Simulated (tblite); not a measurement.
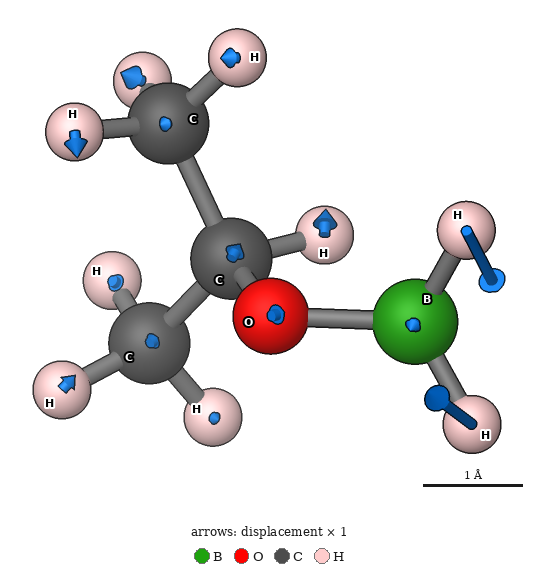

This is a relaxation of C3H9BO. The starting structure is drawn; blue arrows show the displacements, at their true length. The two geometries are superimposed by the best rigid fit.

A ball-and-stick model, seen at a tilt.

The calculation used GFN2-xTB geometry optimisation, gas phase in tblite 0.8.0. 

### Which element moves most?

Hydrogen: up to 1.31 Å, against 0.23 Å for carbon.

### What happened in the run?

Over 79 geometry steps the energy falls by 146.1 kJ/mol. The largest move after the best rigid fit is that of an H atom, 1.31 Å. Largest moves by element: H 1.31 Å, C 0.23 Å, O 0.23 Å, B 0.16 Å. Near-neighbour distances that change, for instance: B–O 1.465 → 1.318 Å, C–O 1.374 → 1.416 Å, C–C 1.489 → 1.528 Å, C–H 1.123 → 1.087 Å. Among the angles between lasting bonds that change: B–O–C 109.5° → 125.2°, O–B–H 114.7° → 122.5°, C–C–H 116.8° → 109.9°. Groups turn about B–O by about 80°.

Timing: the GFN2-xTB geometry optimisation behind this (14 atoms in its input) took 0.5 s (wall time) on one thread of Arm Neoverse N1, with a peak memory of 0.18 GiB. The host was shared with other jobs.
